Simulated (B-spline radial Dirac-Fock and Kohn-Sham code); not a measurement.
Atomic Lv, configuration [Rn] 5f14 6d10 7s1 7p5, which is not the ground configuration. The calculation used the impulse approximation on Dirac–Fock orbitals (average of configuration) (a B-spline radial code). Open shells are averaged over j.

Before looking at the plot, say what to expect. Its caption: Compton profiles of the subshells 1s1/2 and 7p1/2, per electron.

1s1/2: J(0) = 0.00480, half width 83 a.u., ⟨p⟩ = 195 a.u.; 7p1/2: J(0) = 0.556, half width 0.78 a.u., ⟨p⟩ = 1.56 a.u. Of these the tallest at pz = 0 is 7p1/2.

Here it is:

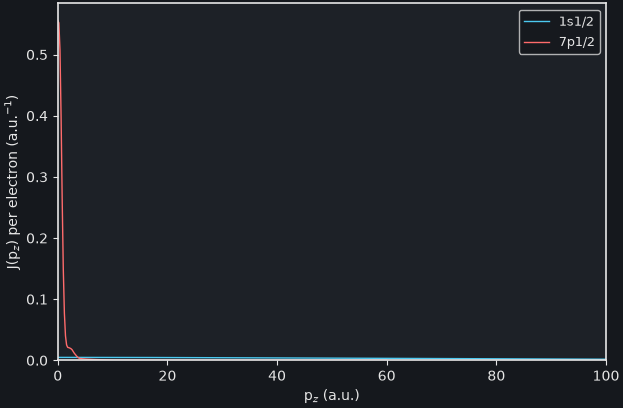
